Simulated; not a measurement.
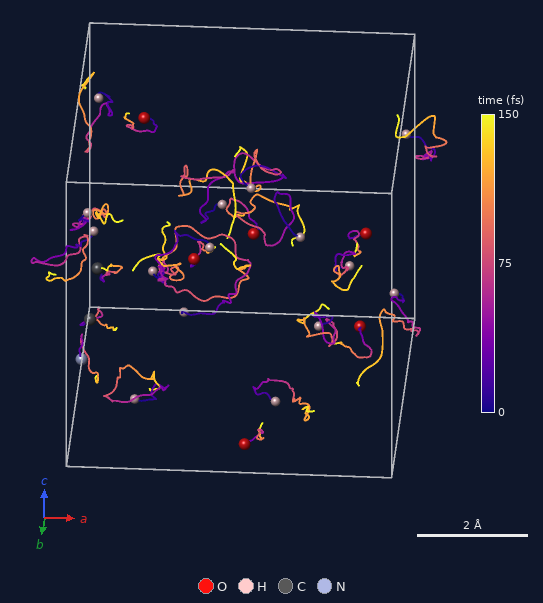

Molecular dynamics of a periodic cell with 6 H2O + 1 CH3CN at 1.159 g/cm³, 150 fs long. Lines trace each atom's path, coloured by time; spheres stand at the starting positions. Seen from a free direction in the simulation cell.

Computed with an electronic-structure code, DFT PBE-D3(BJ), scalar-relativistic, plane waves, PAW. Set-up: plane-wave cutoff 420 eV; k-point mesh 1 × 1 × 1; Fermi-Dirac smearing 0.02 eV; low-accuracy preset; Langevin thermostat (NVT); set temperature 1000 K; time step 0.5 fs; friction 0.02 per fs.

**What do the traces tell about the motion?**

In the second half of the run the atoms are, in the root-mean-square, this far from where they began (common drift taken out): H 0.79 Å, N 0.45 Å, O 0.44 Å, C 0.34 Å. The heavy atoms stay within a fraction of a molecule's size of their starting places, while the hydrogen atoms travel further, as molecules turn; so short a run doesn't tell a liquid from a solid. Bond changes: one H–O bond forms at about 88 fs; one H–O bond breaks at about 103 fs. The mean temperature in the second half is 976 K (standard deviation 122 K). The potential energy still changes at the end, so equilibrium isn't shown. The potential energy in the second half lies on average 128 meV per atom above the first frame.

Limits of the set-up: the program's low-accuracy preset was used; the periodic images lie only 6.0 Å apart, so the values are limited by the cell's size.

Cost: the PBE-D3(BJ) dynamics run behind this (24 atoms in its input) took 5.4 min (wall time) on one thread of Arm Neoverse V1, with a peak memory of 0.32 GiB. Launch command: `dft run input.yaml --threads 1 --pin off --max-ram 3072MiB --backend cpu --events-out ev --progress --plain --runs-dir out`. The host was shared with other jobs. The program was a development build.
